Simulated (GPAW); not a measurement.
# SnO₂: electron bands

A single layer of SnO₂ with a hexagonal cell, 2.0 Å from its lowest to its highest nuclei, with a = 3.154 Å in the plane. The bands below were computed with LDA in GPAW (a plane-wave cutoff of 600 eV). Dots are the computed points. Zero is the top of the valence band.

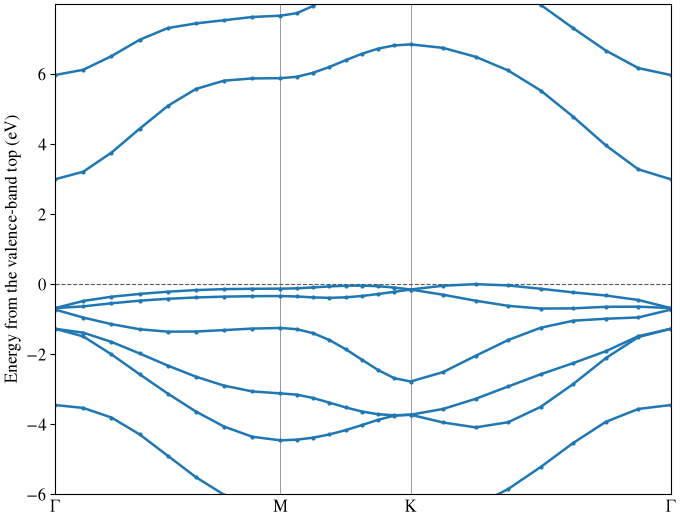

Along this path the valence-band top lies between K and Γ (about 25 % of the way from K) and the conduction-band bottom at Γ. The gap between them is 2.99 eV and indirect; the smallest vertical gap is 3.68 eV, at Γ. Gaps from LDA tend to fall short of measured ones, often by a third or more. Spin–orbit coupling is left out.

Measured cost of this study's runs, whether or not they are used above (GPAW, LDA, SnO2, 3 atoms, cutoff 600 eV), all on 4 MPI ranks of Arm Neoverse V1, shared host:

| run | k-mesh | wall time |
| --- | --- | --- |
| SCF | 12×12×1 | 11 s |
| bands | – | 11 s |

Each time is that of one step. Some steps read the files of earlier runs, which need not all be listed here.
